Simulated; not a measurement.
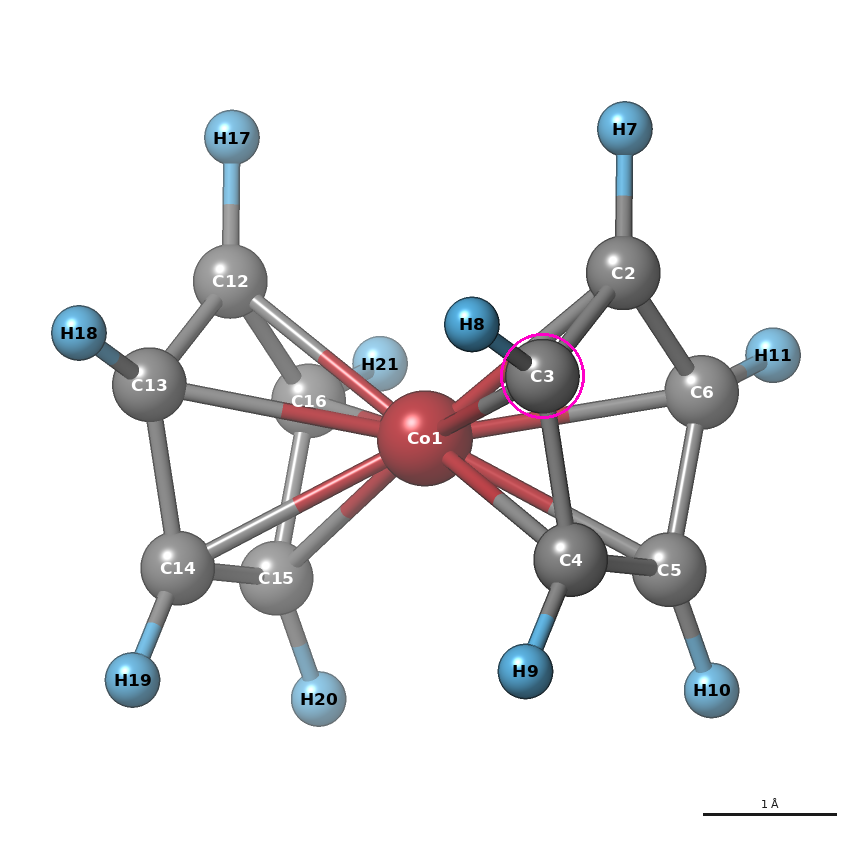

The picture comes from a calculation with the program.

Orthographic view. Atoms fade into the background with distance from the viewer. The species is neutral and a spin doublet. Geometry: a fixed input geometry, not necessarily a minimum. Other spin states may lie lower.

Name the neighbours of the circled atom.

Answer. The circled atom is C3; it is bonded to Co1, C2, C4, H8.

Which atom is farthest from the viewer?

Answer. H21, 2.8 Å behind the mean position.

Which atom is nearest the viewer?

Answer. H8, 2.7 Å in front of the mean position.

Of C13 and H18, which is nearer the viewer?

Answer. H18; the bond to C13 points away from the viewer, so it looks shorter than its 1.09 Å.
